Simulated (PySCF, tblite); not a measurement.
# C₅H₁₀: diradical character

Aim: compute the diradical character of C₅H₁₀ (`[CH2]CCC[CH2]`).

Programs: tblite 0.8.0 and PySCF 2.14.0, with routines of our own; each step states its level. All values are computed. Atoms count from 0.

### 1 The system as given

15 atoms, charge 0, high-spin multiplicity 3; geometry from: distance geometry.

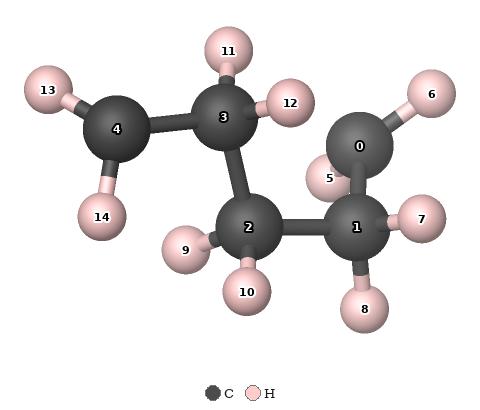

The starting geometry (carbon dark grey, hydrogen pink).

### 2 Relaxing the molecule with GFN2-xTB, multiplicity 3

What the job is given:

```
{"job": {"kind": "relax", "method": "GFN2-xTB"}, "charge": 0, "multiplicity": 3}
C      2.003500    -0.025500     0.472400
C      1.158000    -0.310600    -0.733400
C     -0.242300     0.225200    -0.589700
C     -0.969600    -0.377200     0.599800
C     -2.332500     0.241100     0.617100
H      2.515000     0.935400     0.418000
H      2.567200    -0.872800     0.867000
H      1.093300    -1.370800    -1.010100
H      1.621300     0.240100    -1.586400
H     -0.157600     1.329500    -0.483100
H     -0.829700     0.063600    -1.516100
H     -0.397800    -0.262700     1.535900
H     -1.034300    -1.474600     0.387500
H     -2.474800     1.003700     1.406800
H     -2.519900     0.655600    -0.385800
```

Run with:

```sh
> OMP_NUM_THREADS=1 python exch_run.py task.json out
```

One launch serves the whole session: the jobs run in the order shown.

Output:

```text
step      E/eV     max force
  0    -424.60295    2.487
  1    -424.82382    1.208
  2    -424.88931    0.703
  3    -424.97231    0.658
  4    -425.03262    0.504
  5    -425.07235    0.584
  6    -425.09638    0.482
  7    -425.12505    0.438
  8    -425.14668    0.342
  9    -425.16106    0.325
 10    -425.17148    0.275
 11    -425.18072    0.246
 12    -425.18863    0.222
 13    -425.19391    0.154
 14    -425.19778    0.147
 15    -425.20203    0.208
 16    -425.20700    0.256
 17    -425.21208    0.229
 18    -425.21648    0.153
 19    -425.21983    0.151
 20    -425.22255    0.126
 21    -425.22513    0.156
 22    -425.22761    0.153
 23    -425.22974    0.115
 24    -425.23142    0.117
 25    -425.23261    0.091
 26    -425.23373    0.083
 27    -425.23470    0.095
 28    -425.23564    0.075
 29    -425.23630    0.061
 30    -425.23676    0.047
 31    -425.23710    0.048
 32    -425.23741    0.039
 33    -425.23764    0.030
 34    -425.23779    0.036
 35    -425.23789    0.036
 36    -425.23799    0.028
 37    -425.23809    0.024
 38    -425.23816    0.021
 39    -425.23820    0.016
```

Step by step: (not every step is listed)

| step | energy from step 0 (eV) | largest force (eV/Å) |
| --- | --- | --- |
| 0 | 0.0000 | 2.4875 |
| 1 | -0.2209 | 1.2082 |
| 2 | -0.2864 | 0.7029 |
| 3 | -0.3694 | 0.6582 |
| 4 | -0.4297 | 0.5037 |
| 5 | -0.4694 | 0.5837 |
| 6 | -0.4934 | 0.4825 |
| 7 | -0.5221 | 0.4385 |
| 8 | -0.5437 | 0.3424 |
| 10 | -0.5685 | 0.2749 |
| 12 | -0.5857 | 0.2219 |
| 14 | -0.5948 | 0.1467 |
| 16 | -0.6040 | 0.2563 |
| 18 | -0.6135 | 0.1529 |
| 20 | -0.6196 | 0.1263 |
| 22 | -0.6247 | 0.1531 |
| 24 | -0.6285 | 0.1170 |
| 26 | -0.6308 | 0.0833 |
| 28 | -0.6327 | 0.0755 |
| 30 | -0.6338 | 0.0468 |
| 32 | -0.6345 | 0.0392 |
| 34 | -0.6348 | 0.0356 |
| 35 | -0.6349 | 0.0356 |
| 36 | -0.6350 | 0.0284 |
| 37 | -0.6351 | 0.0242 |
| 38 | -0.6352 | 0.0209 |
| 39 | -0.6352 | 0.0161 |

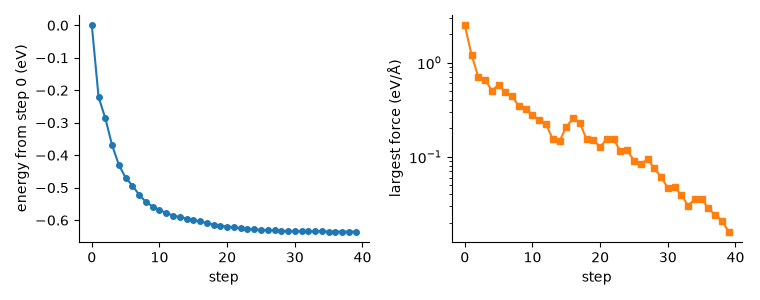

Energy and force, step by step.

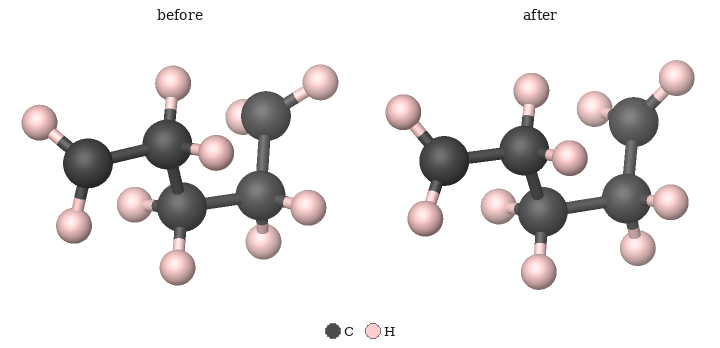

Before and after, at one scale.

Distances of close pairs at the start and the end, largest changes first:

| bond | before (Å) | after (Å) | change (Å) |
| --- | --- | --- | --- |
| C4–H13 | 1.107 | 1.071 | -0.036 |
| C1–C2 | 1.506 | 1.541 | +0.035 |
| C0–C1 | 1.500 | 1.472 | -0.028 |
| C4–H14 | 1.101 | 1.073 | -0.028 |
| C3–C4 | 1.497 | 1.471 | -0.026 |
| C2–H9 | 1.113 | 1.091 | -0.021 |
| C0–H6 | 1.092 | 1.071 | -0.020 |
| C2–C3 | 1.519 | 1.538 | +0.020 |

The next job starts from the end point, and lists it.

### 3 Optimising the geometry at PBE0-D3(BJ)/def2-SVP, multiplicity 3

What the job is given:

```
{"job": {"kind": "geom", "xc": "PBE0", "basis": "def2-SVP", "d3": "d3bj", "grid": 1, "mult": 3}, "charge": 0, "multiplicity": 3}
C      2.105237    -0.074516     0.349003
C      1.232530    -0.360713    -0.801040
C     -0.145468     0.319266    -0.680782
C     -0.942818    -0.252329     0.504301
C     -2.260350     0.382913     0.658493
H      2.341868     0.942074     0.599162
H      2.502908    -0.858878     0.961118
H      1.096272    -1.437682    -0.916837
H      1.692477     0.021245    -1.724013
H     -0.008035     1.392220    -0.536686
H     -0.708206     0.169364    -1.603629
H     -0.351350    -0.145247     1.415884
H     -1.063091    -1.331311     0.318482
H     -2.583404     0.782957     1.598379
H     -2.917598     0.466616    -0.185761
```

Output:

```text
step   0  E = -196.04622146  max force = 0.014691
step   1  E = -196.04859960  max force = 0.003703
step   2  E = -196.04871621  max force = 0.002012
step   3  E = -196.04877902  max force = 0.000991
step   4  E = -196.04881198  max force = 0.000831
step   5  E = -196.04900115  max force = 0.001600
step   6  E = -196.04913020  max force = 0.001998
step   7  E = -196.04925563  max force = 0.001599
step   8  E = -196.04939160  max force = 0.001559
step   9  E = -196.04943487  max force = 0.001475
step  10  E = -196.04949698  max force = 0.001075
step  11  E = -196.04952639  max force = 0.000385
step  12  E = -196.04952998  max force = 0.000259
optimisation converged
```

Wall time 87 s (1 thread of Intel Xeon Platinum 8488C, shared host); peak memory 0.5 GiB.

The steps of the relaxation:

| step | energy from step 0 (eV) | largest force component (eV/Å) |
| --- | --- | --- |
| 0 | 0.0000 | 0.7554 |
| 1 | -0.0647 | 0.1904 |
| 2 | -0.0679 | 0.1035 |
| 3 | -0.0696 | 0.0510 |
| 4 | -0.0705 | 0.0427 |
| 5 | -0.0756 | 0.0823 |
| 6 | -0.0792 | 0.1027 |
| 7 | -0.0826 | 0.0822 |
| 8 | -0.0863 | 0.0802 |
| 9 | -0.0874 | 0.0758 |
| 10 | -0.0891 | 0.0553 |
| 11 | -0.0899 | 0.0198 |
| 12 | -0.0900 | 0.0133 |

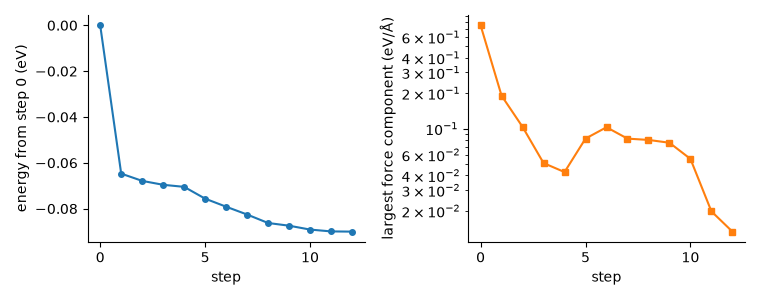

Energy and force, step by step.

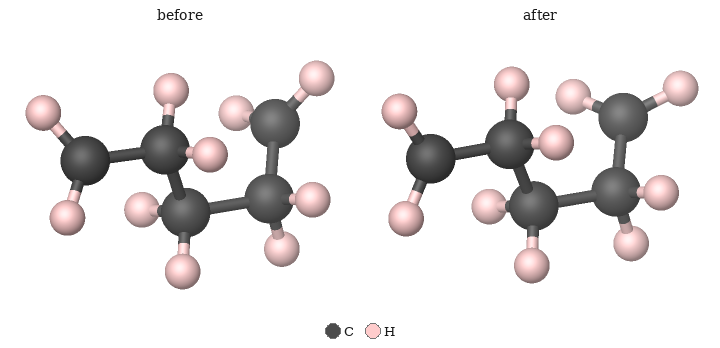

The geometry before (left) and after (right).

Distances of close pairs at the start and the end, largest changes first:

| bond | before (Å) | after (Å) | change (Å) |
| --- | --- | --- | --- |
| C4–H13 | 1.071 | 1.093 | +0.021 |
| C0–H5 | 1.073 | 1.094 | +0.021 |
| C0–H6 | 1.071 | 1.092 | +0.021 |
| C4–H14 | 1.073 | 1.094 | +0.021 |
| C1–C2 | 1.541 | 1.528 | -0.014 |
| C3–H11 | 1.092 | 1.105 | +0.014 |
| C1–H7 | 1.092 | 1.105 | +0.013 |
| C0–C1 | 1.472 | 1.485 | +0.013 |

The next job starts from the end point, and lists it.

| at the end point | value |
| --- | --- |
| point group (found at 0.08 Å tolerance) | C1 |
| dipole moment (D) | n/a |
| ⟨S²⟩ | 2.009 |

### 4 Diradical character: CASSCF and SC-NEVPT2/def2-SVP (2,2), geometry of multiplicity 3

What the job is given:

```
{"job": {"kind": "cas", "basis": "def2-SVP", "active": "magnetic"}, "charge": 0, "high_spin_multiplicity": 3}
C      2.148279    -0.058908     0.363525
C      1.236125    -0.355121    -0.770305
C     -0.141134     0.295526    -0.655782
C     -0.965774    -0.216939     0.521146
C     -2.318769     0.383886     0.620042
H      2.132465     0.925568     0.841411
H      2.970303    -0.731254     0.619928
H      1.123801    -1.448157    -0.888787
H      1.702585    -0.015273    -1.720206
H     -0.021764     1.389718    -0.565030
H     -0.702600     0.128646    -1.591051
H     -0.409343    -0.056641     1.462766
H     -1.045687    -1.323806     0.437871
H     -2.890464     0.330534     1.549504
H     -2.827052     0.768200    -0.268957
```

With the program's defaults for keys left out, this is: CASSCF and SC-NEVPT2/def2-SVP spin states, gas phase.

Output:

```text
start orbitals: natural orbitals of the high-spin HF determinant (converged)
active space: 2 electrons in 2 orbitals, 19 closed; orbitals optimised for multiplicities 3 1
macro   0  E = -194.9215583393  dE =  0.000e+00  |g| = 1.790e-02
macro   1  E = -194.9216276137  dE = -6.927e-05  |g| = 7.622e-03
macro   2  E = -194.9216431479  dE = -1.553e-05  |g| = 2.599e-03
macro   3  E = -194.9216442073  dE = -1.059e-06  |g| = 8.788e-04
macro   4  E = -194.9216444171  dE = -2.098e-07  |g| = 3.184e-04
macro   5  E = -194.9216444496  dE = -3.248e-08  |g| = 1.838e-04
CASSCF converged, mean energy = -194.9216444496
2S+1 = 3  root 0  E(CAS) = -194.92158330  E(NEVPT2) = -195.59369661  occupations 1.000 1.000
2S+1 = 1  root 0  E(CAS) = -194.92170560  E(NEVPT2) = -195.59387697  occupations 1.044 0.956
2S+1 = 1  root 1  E(CAS) = -194.51565085  E(NEVPT2) = -195.43559071  occupations 1.997 0.003
2S+1 = 1  root 2  E(CAS) = -194.51193747  E(NEVPT2) = -195.39774243  occupations 1.998 0.002
D(spin-spin) = -0.0298 cm-1, E/D = 0.005
D(spin-orbit) = 0.0000 cm-1, D(total) = -0.0298 cm-1, E/D = 0.005
```

Wall time 4.3 s (1 thread of Intel Xeon Platinum 8488C, shared host); peak memory 0.49 GiB.

From this job:

| quantity | value |
| --- | --- |
| J (CASSCF) | -13 cm⁻¹ |
| J (NEVPT2) | -20 cm⁻¹ |
| low less high spin (NEVPT2) | -0.1 kcal/mol |
| diradical index y0 | 0.96 |
| zero-field D | -0.030 cm⁻¹ |

Mulliken spin populations of the high-spin state:

C0 0.96; C1 0.00; C2 0.00; C3 0.00; C4 0.96; H5 0.01; H6 0.01; H7 0.00; H8 0.02; H9 0.00; H10 0.00; H11 0.01; H12 0.02; H13 0.01; H14 0.01

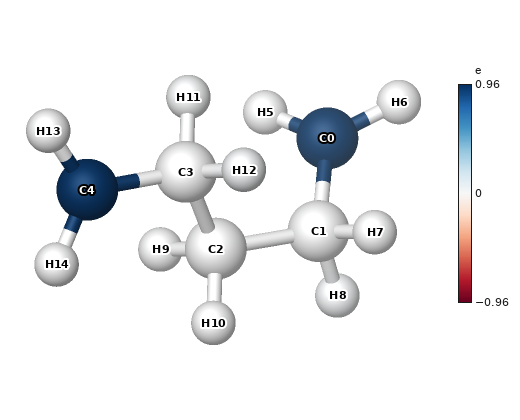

Mulliken spin populations of the high-spin state, as colours on the atoms.

### 5 Diradical character: HF/def2-SVP, geometry of multiplicity 3

Settings changed since step 4:

```diff
@@ -1,2 +1,2 @@
-{"job": {"kind": "cas", "basis": "def2-SVP", "active": "magnetic"}, "charge": 0, "high_spin_multiplicity": 3}
+{"job": {"kind": "bs", "xc": "HF", "basis": "def2-SVP", "rks": true, "grid": 1}, "charge": 0, "high_spin_multiplicity": 3}
 C      2.148279    -0.058908     0.363525
```

With the program's defaults for keys left out, this is: HF/def2-SVP high-spin, broken-symmetry and restricted single points, gas phase.

Output:

```text
high-spin state, multiplicity 3
final grid: 109760 points
cycle   1  E = -194.8473645747  dE =  5.653e-01  |g| = 2.951e-01  |ddm| = 2.542e+00
cycle   2  E = -194.9200041412  dE = -7.264e-02  |g| = 9.757e-02  |ddm| = 4.364e-01
cycle   3  E = -194.9286490344  dE = -8.645e-03  |g| = 3.948e-02  |ddm| = 1.836e-01
cycle   4  E = -194.9301093455  dE = -1.460e-03  |g| = 1.433e-02  |ddm| = 5.948e-02
cycle   5  E = -194.9304506445  dE = -3.413e-04  |g| = 6.559e-03  |ddm| = 3.201e-02
cycle   6  E = -194.9305268733  dE = -7.623e-05  |g| = 2.560e-03  |ddm| = 1.640e-02
cycle   7  E = -194.9305394430  dE = -1.257e-05  |g| = 9.164e-04  |ddm| = 7.154e-03
cycle   8  E = -194.9305410252  dE = -1.582e-06  |g| = 3.441e-04  |ddm| = 2.501e-03
cycle   9  E = -194.9305412458  dE = -2.207e-07  |g| = 1.383e-04  |ddm| = 9.924e-04
cycle  10  E = -194.9305412781  dE = -3.228e-08  |g| = 6.807e-05  |ddm| = 3.497e-04
cycle  11  E = -194.9305412875  dE = -9.429e-09  |g| = 3.121e-05  |ddm| = 1.990e-04
converged SCF energy = -194.9305412875

broken-symmetry state, M_S = 0, start: spins of the second site flipped
final grid: 50624 points
cycle   1  E = -194.9286902655  dE = -7.217e-03  |g| = 3.556e-02  |ddm| = 1.696e-01
cycle   2  E = -194.9299334305  dE = -1.243e-03  |g| = 1.872e-02  |ddm| = 6.013e-02
cycle   3  E = -194.9305077758  dE = -5.743e-04  |g| = 7.568e-03  |ddm| = 4.567e-02
cycle   4  E = -194.9306313514  dE = -1.236e-04  |g| = 2.080e-03  |ddm| = 2.437e-02
cycle   5  E = -194.9306385305  dE = -7.179e-06  |g| = 7.454e-04  |ddm| = 5.469e-03
cycle   6  E = -194.9306396735  dE = -1.143e-06  |g| = 2.604e-04  |ddm| = 2.502e-03
cycle   7  E = -194.9306397940  dE = -1.204e-07  |g| = 1.270e-04  |ddm| = 7.133e-04
cycle   8  E = -194.9306398241  dE = -3.016e-08  |g| = 4.887e-05  |ddm| = 3.928e-04
cycle   9  E = -194.9306398293  dE = -5.150e-09  |g| = 1.575e-05  |ddm| = 1.676e-04
converged SCF energy = -194.9306398293

<S^2> high spin = 2.0255, broken symmetry = 1.0253
E(HS) - E(BS) = 21.63 cm-1
J_noodleman = -21.63 cm-1
J_unprojected = -10.81 cm-1
J_yamaguchi = -21.62 cm-1

restricted closed-shell singlet
final grid: 50624 points
cycle   1  E = -194.6305335549  dE =  7.683e-02  |g| = 6.040e-01  |ddm| = 9.936e-01
cycle   2  E = -194.3717818039  dE =  2.588e-01  |g| = 1.055e+00  |ddm| = 1.849e+00
cycle   3  E = -194.7488347872  dE = -3.771e-01  |g| = 3.188e-02  |ddm| = 1.303e+00
cycle   4  E = -194.7497860655  dE = -9.513e-04  |g| = 1.408e-02  |ddm| = 1.324e-01
cycle   5  E = -194.7499490419  dE = -1.630e-04  |g| = 7.426e-03  |ddm| = 6.722e-02
cycle   6  E = -194.7499829395  dE = -3.390e-05  |g| = 1.974e-03  |ddm| = 3.223e-02
cycle   7  E = -194.7499853857  dE = -2.446e-06  |g| = 5.846e-04  |ddm| = 9.446e-03
cycle   8  E = -194.7499855773  dE = -1.916e-07  |g| = 3.885e-04  |ddm| = 2.587e-03
cycle   9  E = -194.7499856295  dE = -5.220e-08  |g| = 2.543e-04  |ddm| = 1.257e-03
cycle  10  E = -194.7499856494  dE = -1.986e-08  |g| = 9.760e-05  |ddm| = 5.855e-04
cycle  11  E = -194.7499856528  dE = -3.352e-09  |g| = 2.315e-05  |ddm| = 2.511e-04
converged SCF energy = -194.7499856528
```

It took 2.3 s on 1 thread of Intel Xeon Platinum 8488C, shared host; peak memory 0.36 GiB.

Key values:

| quantity | value |
| --- | --- |
| J (Yamaguchi) | -22 cm⁻¹ |
| low less high spin, projected | -0.1 kcal/mol |
| closed shell less high spin (no spin gap: the broken-symmetry state lies far lower) | 113.3 kcal/mol |

### 6 Diradical character: CAM-B3LYP/def2-SVP, geometry of multiplicity 3

Settings changed since step 5:

```diff
@@ -1,2 +1,2 @@
-{"job": {"kind": "bs", "xc": "HF", "basis": "def2-SVP", "rks": true, "grid": 1}, "charge": 0, "high_spin_multiplicity": 3}
+{"job": {"kind": "bs", "xc": "CAM-B3LYP", "basis": "def2-SVP", "rks": true, "grid": 1}, "charge": 0, "high_spin_multiplicity": 3}
 C      2.148279    -0.058908     0.363525
```

Method: CAM-B3LYP/def2-SVP high-spin, broken-symmetry and restricted single points, gas phase.

Output:

```text
high-spin state, multiplicity 3
final grid: 50624 points
cycle   1  E = -196.1539457940  dE = -1.749e-02  |g| = 5.855e-02  |ddm| = 4.342e-01
cycle   2  E = -196.1548554967  dE = -9.097e-04  |g| = 4.806e-02  |ddm| = 1.255e-01
cycle   3  E = -196.1561164837  dE = -1.261e-03  |g| = 5.400e-03  |ddm| = 5.083e-02
cycle   4  E = -196.1561524097  dE = -3.593e-05  |g| = 3.125e-03  |ddm| = 1.227e-02
cycle   5  E = -196.1561601565  dE = -7.747e-06  |g| = 7.964e-04  |ddm| = 4.835e-03
cycle   6  E = -196.1561611114  dE = -9.550e-07  |g| = 2.052e-04  |ddm| = 2.166e-03
cycle   7  E = -196.1561611479  dE = -3.647e-08  |g| = 7.818e-05  |ddm| = 3.749e-04
cycle   8  E = -196.1561611541  dE = -6.220e-09  |g| = 3.103e-05  |ddm| = 1.489e-04
converged SCF energy = -196.1561611541

broken-symmetry state, M_S = 0, start: spins of the second site flipped
final grid: 50624 points
cycle   1  E = -196.1559647818  dE = -2.980e-03  |g| = 1.522e-02  |ddm| = 1.078e-01
cycle   2  E = -196.1562523255  dE = -2.875e-04  |g| = 6.127e-03  |ddm| = 3.152e-02
cycle   3  E = -196.1563158573  dE = -6.353e-05  |g| = 1.822e-03  |ddm| = 1.731e-02
cycle   4  E = -196.1563195348  dE = -3.678e-06  |g| = 9.975e-04  |ddm| = 3.873e-03
cycle   5  E = -196.1563204126  dE = -8.778e-07  |g| = 1.122e-04  |ddm| = 1.850e-03
cycle   6  E = -196.1563204278  dE = -1.519e-08  |g| = 6.373e-05  |ddm| = 2.801e-04
cycle   7  E = -196.1563204314  dE = -3.569e-09  |g| = 1.589e-05  |ddm| = 1.255e-04
converged SCF energy = -196.1563204314

<S^2> high spin = 2.0080, broken symmetry = 1.0066
E(HS) - E(BS) = 34.96 cm-1
J_noodleman = -34.96 cm-1
J_unprojected = -17.48 cm-1
J_yamaguchi = -34.91 cm-1

restricted closed-shell singlet
final grid: 50624 points
cycle   1  E = -195.7131402208  dE =  3.211e-01  |g| = 9.508e-01  |ddm| = 1.376e+00
cycle   2  E = -194.7611200047  dE =  9.520e-01  |g| = 1.955e+00  |ddm| = 3.072e+00
cycle   3  E = -195.8209467689  dE = -1.060e+00  |g| = 7.437e-01  |ddm| = 1.848e+00
cycle   4  E = -196.0321968037  dE = -2.113e-01  |g| = 3.086e-01  |ddm| = 1.364e+00
cycle   5  E = -196.0591062201  dE = -2.691e-02  |g| = 1.516e-01  |ddm| = 2.275e-01
cycle   6  E = -196.0632771493  dE = -4.171e-03  |g| = 1.022e-01  |ddm| = 6.888e-02
cycle   7  E = -196.0655723967  dE = -2.295e-03  |g| = 5.933e-02  |ddm| = 5.120e-02
cycle   8  E = -196.0667064768  dE = -1.134e-03  |g| = 1.358e-02  |ddm| = 5.275e-02
cycle   9  E = -196.0667686913  dE = -6.221e-05  |g| = 1.589e-03  |ddm| = 1.388e-02
cycle  10  E = -196.0667696814  dE = -9.900e-07  |g| = 1.920e-04  |ddm| = 2.862e-03
cycle  11  E = -196.0667696306  dE =  5.078e-08  |g| = 4.667e-04  |ddm| = 7.337e-04
cycle  12  E = -196.0667697022  dE = -7.167e-08  |g| = 6.089e-05  |ddm| = 4.822e-04
cycle  13  E = -196.0667697035  dE = -1.240e-09  |g| = 7.988e-06  |ddm| = 9.633e-05
converged SCF energy = -196.0667697035
```

Run time: 12 s. Hardware: 1 thread of Intel Xeon Platinum 8488C, shared host; peak memory 0.54 GiB.

From this job:

| quantity | value |
| --- | --- |
| J (Yamaguchi) | -35 cm⁻¹ |
| low less high spin, projected | -0.2 kcal/mol |
| closed shell less high spin (no spin gap: the broken-symmetry state lies far lower) | 56.1 kcal/mol |

[end of part 1 of 2]
